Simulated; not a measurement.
# Counting the atoms in a cell of LaN

LaN (space group F4̄3m, No. 216), a = 5.547 Å. This is the relaxed structure, by PBEsol.

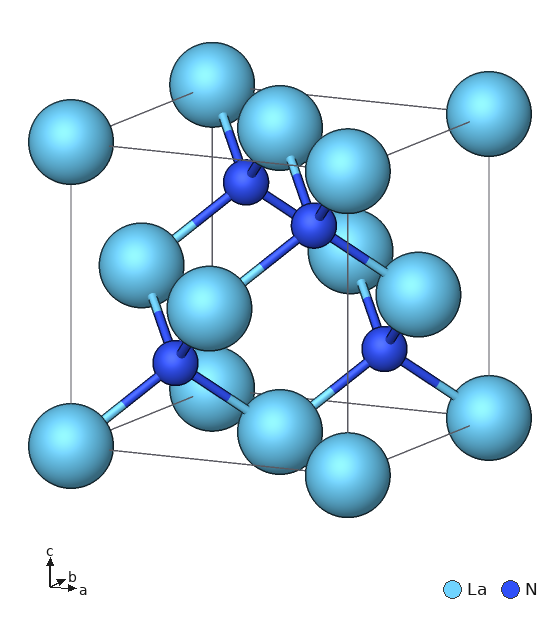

An atom on a face belongs half to this cell, one on an edge a quarter and one at a corner an eighth, since the neighbouring cells share it. That gives:

```
element        place  drawn  share of each  atoms
     La  at a corner      8            1/8      1
     La    on a face      6            1/2      3
      N       inside      4              1      4
```

So the cell holds 4 La and 4 N, which is four formula units of LaN.

Its volume is 170.65 Å³ and the atoms in it weigh 611.65 u, so the density is 611.65 × 1.6605 / 170.65 = 5.95 g/cm³.

This arrangement was built for the calculation; it isn't taken from a measured crystal.

Run time: 4.3 s on 2 threads of Arm Neoverse V2, shared host (cell relaxation, PBEsol, LaN, 2 atoms, k-mesh 8×8×8, cutoff 420 eV).
